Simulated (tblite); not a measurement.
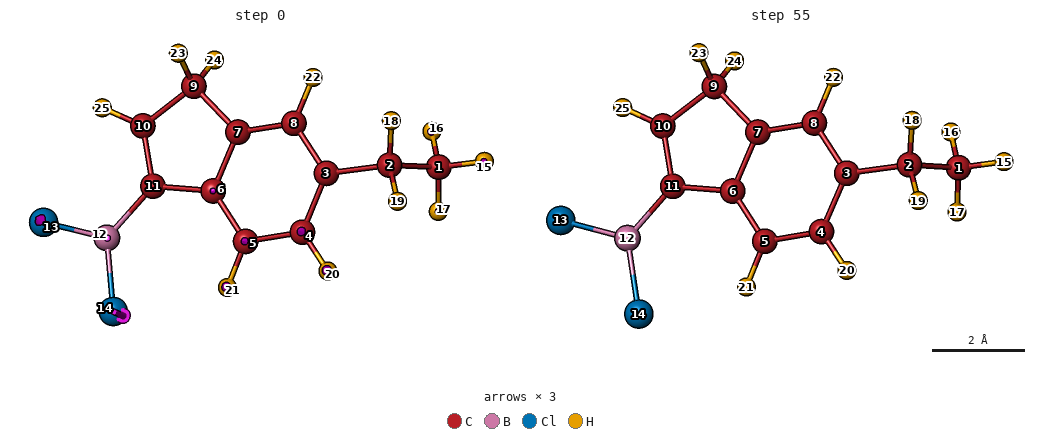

The structure of C11H11BCl2 before (left) and after (right) a relaxation, at one scale. The purple arrows give the displacements, magnified 3 times.

The picture is a ball-and-stick view, seen at a tilt.

Computed with GFN2-xTB geometry optimisation, gas phase in tblite 0.8.0. 

Question: Describe what moved and what it gained.

Answer: The largest move after the best rigid fit is that of Cl14, 0.27 Å. Largest moves by element: Cl 0.27 Å, H 0.08 Å, C 0.07 Å, B 0.04 Å. Among the contacts that change: C1–C2 1.514 → 1.530 Å, C1–H16 1.073 → 1.088 Å, C1–H15 1.099 → 1.088 Å, C2–C3 1.513 → 1.502 Å. After 55 geometry steps the energy has fallen by 2.71 kJ/mol. The run took 1.2 s on 2 threads of Intel(R) Xeon(R) Platinum 8488C, on a shared host.
